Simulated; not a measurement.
## Electronic structure of FHO3Si2 in real space

Input

```
crystal:
  periodic: [false, false, false]
  atoms:
    - {symbol: F, position_ang: [3.059789, -0.275788, -1.410613]}
    - {symbol: O, position_ang: [0.773347, 2.779737, 1.320568]}
    - {symbol: O, position_ang: [0.630254, 0.713725, -0.766056]}
    - {symbol: O, position_ang: [2.287896, 0.332813, 1.098199]}
    - {symbol: Si, position_ang: [1.235320, 1.414178, 0.549176]}
    - {symbol: Si, position_ang: [1.836359, -0.823405, -0.427401]}
    - {symbol: H, position_ang: [0.081573, 3.328682, 0.898766]}
basis:
  gaussian:
    orbitals: def2-TZVPD
output: {forces: true, orbitals: {seedname: orbitals}}
hamiltonian:
  xc: pbe0
```

Command:

```sh
dft run input.yaml --threads 1 --pin off --max-ram 2610MiB --events-out events.jsonl --progress --plain --runs-dir runs
```

Geometry: BLYP-D3(BJ)/def2-SVP.

The calculation used an electronic-structure code, isolated molecule in a Gaussian basis; Kohn-Sham density functional theory, functional PBE0.

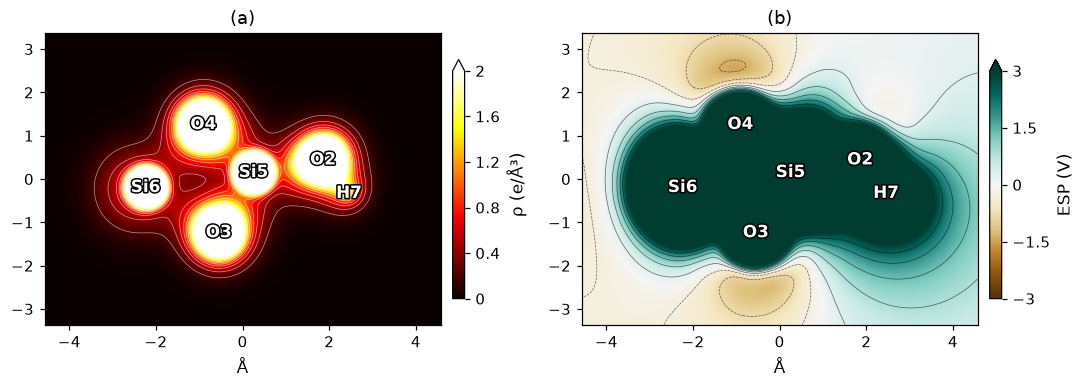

Figure 1. (a) total electron density; (b) electrostatic potential on the plane of atoms Si5, O3 and Si6.

### Interpret the plot.

Atoms in the plane: O, Si and H. Si–O (1.61 Å): the density is about 1.3 e/Å³ at the midpoint. O–H (0.98 Å): ρ at the midpoint is about 3.6 e/Å³. In this plane, outside the dense part of the molecule, the potential is most negative (−1.4 V) near O4.

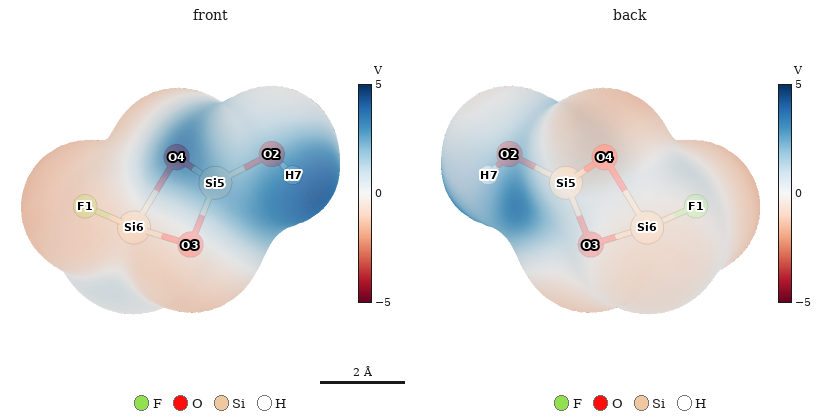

Figure 2. The electrostatic potential painted on the density surface at 0.002 e/bohr³, seen from the front and from behind; red is negative and blue positive.

### Which sites attract a positive test charge, and which a negative one?

A positive charge is drawn to the negative regions and a negative charge to the positive ones. The most negative region (about −1.3 V, or −30 kcal/mol for a unit charge) lies over F1, the most positive (about +4.0 V, or +92 kcal/mol for a unit charge) over H7.

### How polar is the molecule by this calculation?

Its dipole moment is 4.89 D.

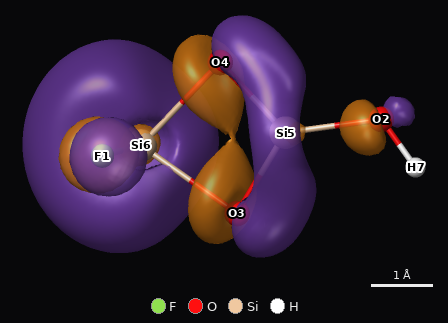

Figure 3. The HOMO at ±0.08 Å⁻³ᐟ² (orange and purple are the two phases), seen across its widest extent.

### Describe this orbital and give its energy.

By Hirshfeld shares it lies mainly on Si6 (about 70 %), F1 (about 10 %), O3 (about 5 %) and O4 (about 5 %). Its energy is −7.10 eV.

The run behind this (7 atoms in its input) took 23 s of wall time on one thread of Arm Neoverse V2. The host was shared with other jobs. The program was a development build.
